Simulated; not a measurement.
**B$_{2}$SiH$_{3}$Br: nudged elastic band**

B$_{2}$SiH$_{3}$Br, computed with UKS B3LYP/def2-SVP.

It belongs to a series of runs on one base structure; here: band between the two ends. Figures and captions count atoms from 1; the log counts them from 0 in places.

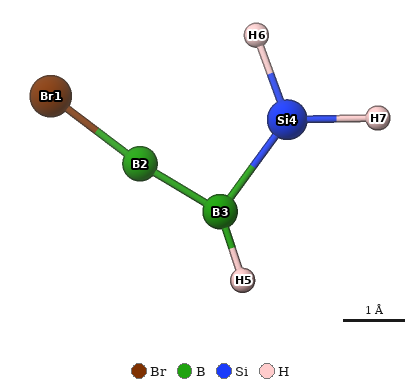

The starting structure (ball-and-stick view, seen on its broad side; atoms are numbered from 1 in the order of the input). Bond lengths as drawn: B–B 1.54 Å, B–Br 1.85 Å, B–H 1.20 Å, B–Si 1.88 Å and H–Si 1.49 Å.

**Input**
```yaml
crystal:
  periodic: [false, false, false]
  atoms:
    - { symbol: Br, position_ang: [-1.720245, -2.182457, 1.107548] }
    - { symbol: B, position_ang: [-0.193091, -1.328897, 0.504608] }
    - { symbol: B, position_ang: [0.981857, -0.483913, -0.026706] }
    - { symbol: Si, position_ang: [-0.058516, 1.042892, -0.371667] }
    - { symbol: H, position_ang: [2.160277, -0.588236, -0.215184] }
    - { symbol: H, position_ang: [-1.524533, 1.125237, -0.118602] }
    - { symbol: H, position_ang: [0.415451, 2.347273, -0.925697] }
magnetization:
  spin_polarized: true
basis:
  gaussian: { orbitals: def2-SVP }
hamiltonian:
  xc: b3lyp
neb:
  order_check: false
  images: 5
  f_tol: 0.05
  max_iterations: 60
  final_atoms:
    - { symbol: Br, position_ang: [-1.39865191, -2.1111208, 1.02103482] }
    - { symbol: B, position_ang: [-0.34056988, -0.67219892, 0.298677] }
    - { symbol: B, position_ang: [1.19137054, -0.34126046, -0.11724837] }
    - { symbol: Si, position_ang: [0.14778165, 1.14465125, -0.44844654] }
    - { symbol: H, position_ang: [2.30209569, -0.76743039, -0.1793134] }
    - { symbol: H, position_ang: [-0.65668707, 2.37349929, -0.73149524] }
    - { symbol: H, position_ang: [-1.18413902, 0.30575903, 0.11109171] }
  initial_path:
    images:
      - { positions_ang: [[-1.720245, -2.182457, 1.107548], [-0.193091, -1.328897, 0.504608], [0.981857, -0.483913, -0.026706], [-0.058516, 1.042892, -0.371667], [2.160277, -0.588236, -0.215184], [-1.524533, 1.125237, -0.118602], [0.415451, 2.347273, -0.925697]] }
      - { positions_ang: [[-1.72163165, -2.18554676, 0.89383535], [-0.28202505, -1.11341846, 0.37049261], [1.05547274, -0.36170073, -0.00671503], [-0.05317326, 1.05850573, -0.38445775], [2.23566886, -0.51109597, -0.08667355], [-1.15488699, 1.44848377, 0.13327112], [-0.01822466, 1.59667143, -0.96545275]] }
      - { positions_ang: [[-1.7230183, -2.18863653, 0.68012269], [-0.3709591, -0.89793992, 0.23637723], [1.12908849, -0.23948847, 0.01327595], [-0.04783052, 1.07411946, -0.3972485], [2.31106072, -0.43395594, 0.0418369], [-0.78524097, 1.77173055, 0.38514423], [-0.45190032, 0.84606986, -1.0052085]] }
      - { positions_ang: [[-1.72440496, -2.19172629, 0.46641004], [-0.45989315, -0.68246138, 0.10226184], [1.20270423, -0.1172762, 0.03326692], [-0.04248777, 1.08973318, -0.41003925], [2.38645258, -0.35681591, 0.17034734], [-0.41559496, 2.09497732, 0.63701735], [-0.88557598, 0.09546829, -1.04496424]] }
      - { positions_ang: [[-1.61582061, -2.1648578, 0.65128497], [-0.42011872, -0.67904056, 0.16773356], [1.19892633, -0.19193762, -0.01690484], [0.02093537, 1.1080392, -0.42284168], [2.35833362, -0.49368741, 0.05379376], [-0.49595899, 2.18781797, 0.18084649], [-0.98509699, 0.1655652, -0.65961226]] }
      - { positions_ang: [[-1.50723626, -2.1379893, 0.8361599], [-0.3803443, -0.67561974, 0.23320528], [1.19514844, -0.26659904, -0.06707661], [0.08435851, 1.12634523, -0.43564411], [2.33021465, -0.6305589, -0.06275982], [-0.57632303, 2.28065863, -0.27532438], [-1.08461801, 0.23566212, -0.27426027]] }
      - { positions_ang: [[-1.39865191, -2.1111208, 1.02103482], [-0.34056988, -0.67219892, 0.298677], [1.19137054, -0.34126046, -0.11724837], [0.14778165, 1.14465125, -0.44844654], [2.30209569, -0.76743039, -0.1793134], [-0.65668707, 2.37349929, -0.73149524], [-1.18413902, 0.30575903, 0.11109171]] }
```

Run as:
```bash
dft run input.yaml --threads 2 --pin off --max-ram 3072MiB --backend cpu --events-out ev --progress --plain --runs-dir out
```

**Log**
```
Engine: dft, x86_64-unknown-linux-gnu
Functional definition: B3LYP
  parameter a0 = 0.2
  parameter ax = 0.72
  parameter ac = 0.81
  exchange = (1 - a0 - ax)*slater_x + ax*b88_x + a0*exact_x
  correlation = (1 - ac)*vwn_rpa_c + ac*lyp_c
995 factors; integrals over basis functions are off by at most 4.8e-4 eV
mean field evaluation 1: about -79306.8539 eV, gradient 3.0e1 eV
mean field evaluation 2: about -79295.2810 eV, gradient 4.6e1 eV
mean field evaluation 4: about -79312.8630 eV, gradient 6.1e0 eV
mean field evaluation 8: about -79313.1769 eV, gradient 1.0e-1 eV
mean field evaluation 16: about -79313.1770 eV, gradient 5.6e-5 eV
mean field -79313.17702981 eV, -2914.7054954433 hartree, gradient 5.6e-5 eV, S^2 0.000000; 1 other end points of the search recorded, 0 dependent functions left out
the calculation of the forces begins
reference -79313.17727817 eV, -2914.7055045703 hartree; 31, 31 occupied and 62, 62 virtual orbitals, 995 factors
995 factors; integrals over basis functions are off by at most 9.2e-4 eV
mean field evaluation 32: about -79313.2732 eV, gradient 1.8e-4 eV
mean field -79313.27321904 eV, -2914.7090303322 hartree, gradient 4.8e-5 eV, S^2 0.000000; 0 other end points of the search recorded, 0 dependent functions left out
[... from here on the field's lines of each further geometry are left out, up to the last ...]
NEB iter   1: max|band force component| = 6.698e1 eV/Å  barrier→ = 19.4638 eV  barrier← = 19.5600 eV  Δτ_max = 0.1967 Å  (359 SCF iters)
NEB iter   2: max|band force component| = 1.648e1 eV/Å  barrier→ = 4.5450 eV  barrier← = 4.6412 eV  Δτ_max = 0.1954 Å  (198 SCF iters)
NEB iter   3: max|band force component| = 1.079e1 eV/Å  barrier→ = 2.7274 eV  barrier← = 2.8236 eV  Δτ_max = 0.1977 Å  (209 SCF iters)
NEB iter   4: max|band force component| = 3.792e0 eV/Å  barrier→ = 1.2683 eV  barrier← = 1.3645 eV  Δτ_max = 0.1984 Å  (191 SCF iters)
NEB iter   5: max|band force component| = 1.985e0 eV/Å  barrier→ = 1.5343 eV  barrier← = 1.6305 eV  Δτ_max = 0.1986 Å  (323 SCF iters)
NEB iter   6: max|band force component| = 7.899e-1 eV/Å  barrier→ = 1.4829 eV  barrier← = 1.5791 eV  Δτ_max = 0.1944 Å  (196 SCF iters)
NEB iter   7: max|band force component| = 7.485e-1 eV/Å  barrier→ = 1.2132 eV  barrier← = 1.3094 eV  Δτ_max = 0.2000 Å  (193 SCF iters)
NEB iter   8: max|band force component| = 7.567e-1 eV/Å  barrier→ = 1.0278 eV  barrier← = 1.1240 eV  Δτ_max = 0.1957 Å  (193 SCF iters)
NEB iter   9: max|band force component| = 8.280e-1 eV/Å  barrier→ = 0.9712 eV  barrier← = 1.0674 eV  Δτ_max = 0.1970 Å  (205 SCF iters)
NEB iter  10: max|band force component| = 1.015e0 eV/Å  barrier→ = 0.9303 eV  barrier← = 1.0265 eV  Δτ_max = 0.1006 Å  (204 SCF iters)
NEB iter  11: max|band force component| = 4.648e-1 eV/Å  barrier→ = 0.9241 eV  barrier← = 1.0203 eV  CI = image 3  Δτ_max = 0.2000 Å  (201 SCF iters)
NEB iter  12: max|band force component| = 7.195e-1 eV/Å  barrier→ = 1.0805 eV  barrier← = 1.1767 eV  CI = image 3  Δτ_max = 0.0996 Å  (194 SCF iters)
NEB iter  13: max|band force component| = 2.359e-1 eV/Å  barrier→ = 1.0453 eV  barrier← = 1.1415 eV  CI = image 3  Δτ_max = 0.1984 Å  (173 SCF iters)
NEB iter  14: max|band force component| = 4.204e-1 eV/Å  barrier→ = 1.0438 eV  barrier← = 1.1400 eV  CI = image 3  Δτ_max = 0.0995 Å  (191 SCF iters)
NEB iter  15: max|band force component| = 3.861e-1 eV/Å  barrier→ = 1.0423 eV  barrier← = 1.1385 eV  CI = image 3  Δτ_max = 0.1962 Å  (181 SCF iters)
NEB iter  16: max|band force component| = 3.304e-1 eV/Å  barrier→ = 1.0418 eV  barrier← = 1.1380 eV  CI = image 3  Δτ_max = 0.1969 Å  (180 SCF iters)
NEB iter  17: max|band force component| = 4.963e-1 eV/Å  barrier→ = 1.0417 eV  barrier← = 1.1379 eV  CI = image 3  Δτ_max = 0.0999 Å  (178 SCF iters)
NEB iter  18: max|band force component| = 1.216e-1 eV/Å  barrier→ = 1.0416 eV  barrier← = 1.1378 eV  CI = image 3  Δτ_max = 0.1983 Å  (165 SCF iters)
NEB iter  19: max|band force component| = 1.278e-1 eV/Å  barrier→ = 1.0416 eV  barrier← = 1.1378 eV  CI = image 3  Δτ_max = 0.1997 Å  (156 SCF iters)
NEB iter  20: max|band force component| = 1.143e-1 eV/Å  barrier→ = 1.0416 eV  barrier← = 1.1378 eV  CI = image 3  Δτ_max = 0.2000 Å  (158 SCF iters)
NEB iter  21: max|band force component| = 8.698e-2 eV/Å  barrier→ = 1.0415 eV  barrier← = 1.1377 eV  CI = image 3  Δτ_max = 0.0288 Å  (157 SCF iters)
NEB iter  22: max|band force component| = 6.072e-2 eV/Å  barrier→ = 1.0415 eV  barrier← = 1.1377 eV  CI = image 3  Δτ_max = 0.0449 Å  (160 SCF iters)
the calculation of the forces begins
reference -79313.07927804 eV, -2914.7019031319 hartree; 31, 31 occupied and 62, 62 virtual orbitals, 995 factors
995 factors; integrals over basis functions are off by at most 4.4e-4 eV
mean field evaluation 1120: about -79311.5951 eV, gradient 4.0e-4 eV
mean field -79312.13555480 eV, -2914.6672219425 hartree, gradient 1.9e-5 eV, S^2 1.010946; 6 other end points of the search recorded, 0 dependent functions left out
the calculation of the forces begins
reference -79312.13580883 eV, -2914.6672312780 hartree; 31, 31 occupied and 62, 62 virtual orbitals, 995 factors
NEB iter  23: max|band force component| = 3.470e-2 eV/Å  barrier→ = 1.0415 eV  barrier← = 1.1377 eV  CI = image 3  Δτ_max = 0.0000 Å  (446 SCF iters)
```

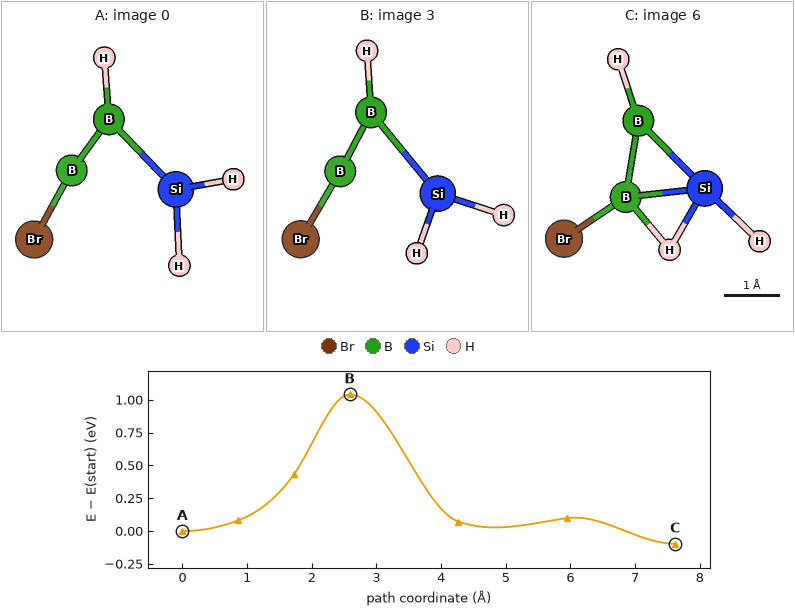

Images of the last band (counted from 0; ball-and-stick, seen at a tilt) above the energy along the path; the line is a cubic interpolation that uses the forces. The highest image is number 3, 1.041 eV above the start and 1.138 eV above the end (the climbing image); the end lies 0.096 eV below the start. The path is 7.62 Å long. The band converged in 23 iterations.

```
Total energy: -79312.13580883 eV, -2914.6672312780 hartree
Atom 0 at    -1.674718    -2.146215     0.829668 Å, force     0.000386     0.001669    -0.000674 eV/Å
Atom 1 at    -0.138132    -1.169900     0.432150 Å, force     0.003144    -0.001876     0.001184 eV/Å
Atom 2 at     1.178273    -0.403304     0.118213 Å, force    -0.004617    -0.001327     0.000503 eV/Å
Atom 3 at    -0.099398     1.045560    -0.400766 Å, force     0.003049     0.002613    -0.001114 eV/Å
Atom 4 at     2.376745    -0.432210     0.104973 Å, force    -0.001151     0.000999    -0.000563 eV/Å
Atom 5 at    -0.768202     1.949265     0.580485 Å, force    -0.000578    -0.000974     0.001323 eV/Å
Atom 6 at    -0.813369     1.088703    -1.710423 Å, force    -0.000232    -0.001104    -0.000658 eV/Å
Dipole moment:    -0.203417     0.050354    -0.014897 e Å
this run last wrote the band of iteration 23 to [file]
```

**The last band as extended XYZ (Å, eV, eV/Å)**
```
7
Properties=species:S:1:pos:R:3:forces:R:3 image=0 energy=-79313.17703
Br   -1.7202   -2.1825    1.1075    0.0022  -0.0009  -0.0006
B    -0.1931   -1.3289    0.5046   -0.0098  -0.0025   0.0029
B     0.9819   -0.4839   -0.0267    0.0064   0.0030  -0.0023
Si   -0.0585    1.0429   -0.3717    0.0026  -0.0033   0.0039
H     2.1603   -0.5882   -0.2152   -0.0006   0.0025  -0.0013
H    -1.5245    1.1252   -0.1186   -0.0008   0.0020  -0.0013
H     0.4155    2.3473   -0.9257   -0.0001  -0.0008  -0.0013
7
Properties=species:S:1:pos:R:3:forces:R:3 image=1 energy=-79313.09559
Br   -1.7527   -2.1549    0.8789    0.0013   0.0024   0.0733
B    -0.1811   -1.2426    0.4986    0.0016  -0.0165   0.0213
B     1.0771   -0.3959    0.2252   -0.0130  -0.0103  -0.0292
Si   -0.0543    1.0177   -0.3046   -0.0015   0.0010  -0.0088
H     2.1651   -0.5892   -0.2390   -0.0138   0.0024  -0.0371
H    -1.3859    1.3011    0.2994   -0.0616  -0.0655  -0.0693
H     0.1930    1.9956   -1.4043    0.0870   0.0866   0.0499
7
Properties=species:S:1:pos:R:3:forces:R:3 image=2 energy=-79312.74343
Br   -1.7023   -2.1130    0.8518    0.0366   0.0298   0.1601
B    -0.1528   -1.1308    0.5165    0.0212   0.0467   0.1203
B     1.1560   -0.3157    0.3107   -0.0077   0.0975   0.1379
Si   -0.0727    0.9871   -0.3502   -0.0081  -0.0648   0.0124
H     2.2219   -0.5967   -0.1621   -0.1243  -0.1061  -0.3167
H    -1.0916    1.6296    0.5288   -0.2900  -0.2740  -0.0797
H    -0.2971    1.4715   -1.7412    0.3723   0.2709  -0.0343
7
Properties=species:S:1:pos:R:3:forces:R:3 image=3 energy=-79312.13556
Br   -1.6747   -2.1462    0.8297    0.0004   0.0017  -0.0007
B    -0.1381   -1.1699    0.4321    0.0031  -0.0019   0.0012
B     1.1783   -0.4033    0.1182   -0.0046  -0.0013   0.0005
Si   -0.0994    1.0456   -0.4008    0.0030   0.0026  -0.0011
H     2.3767   -0.4322    0.1050   -0.0012   0.0010  -0.0006
H    -0.7682    1.9493    0.5805   -0.0006  -0.0010   0.0013
H    -0.8134    1.0887   -1.7104   -0.0002  -0.0011  -0.0007
7
Properties=species:S:1:pos:R:3:forces:R:3 image=4 energy=-79313.10440
Br   -1.5363   -2.4041    0.6385    0.0060  -0.0322  -0.0519
B    -0.0596   -1.3194    0.3426    0.0054  -0.0276  -0.0166
B     1.1036   -0.3657    0.0095   -0.0147   0.0055  -0.0080
Si   -0.1547    0.9877   -0.3701    0.0001   0.0056   0.0057
H     2.2195   -0.1639    0.3968   -0.0237   0.0259   0.0579
H    -0.0001    2.4513   -0.1296    0.0956   0.0605  -0.0877
H    -1.5111    0.7461   -0.9336   -0.0687  -0.0378   0.1005
7
Properties=species:S:1:pos:R:3:forces:R:3 image=5 energy=-79313.07903
Br   -1.3896   -2.5591    0.3182   -0.0170   0.0123   0.0917
B    -0.0193   -1.3069    0.3390    0.0223   0.0094  -0.0053
B     1.0759   -0.2184    0.3719   -0.0062  -0.0576  -0.0654
Si   -0.2044    1.0455   -0.1853   -0.0086  -0.0164  -0.0299
H     2.2224   -0.2084    0.0184   -0.0027   0.0329  -0.0095
H     0.0042    2.1536   -1.1702    0.0109   0.0405   0.1419
H    -1.6281    1.0256    0.2623    0.0014  -0.0213  -0.1235
7
Properties=species:S:1:pos:R:3:forces:R:3 image=6 energy=-79313.27322
Br   -1.3987   -2.1111    1.0210   -0.0015  -0.0014   0.0008
B    -0.3406   -0.6722    0.2987    0.0027  -0.0040   0.0006
B     1.1914   -0.3413   -0.1172   -0.0112   0.0100  -0.0009
Si    0.1478    1.1447   -0.4484    0.0078  -0.0083   0.0024
H     2.3021   -0.7674   -0.1793    0.0015   0.0012  -0.0013
H    -0.6567    2.3735   -0.7315   -0.0004  -0.0026   0.0004
H    -1.1841    0.3058    0.1111    0.0011   0.0052  -0.0021
```

**Key numbers**

```json
{"quantity": "outcome", "value": "converged"}
{"quantity": "highest image above the start", "value": "1.042 eV"}
{"quantity": "highest image above the end", "value": "1.138 eV"}
{"quantity": "hardware", "value": "2 threads of Intel Xeon (Sapphire Rapids), 16 GiB of memory available, shared host"}
{"quantity": "wall time", "value": "6.1 min (CPU time 12 min)"}
{"quantity": "peak memory", "value": "0.34 GiB"}
```

**Notes**

⟨S²⟩ is 1.01 against 0.00 for a pure state: the solution is spin-contaminated. Whether the highest image is a saddle point, and of what order, was not checked.
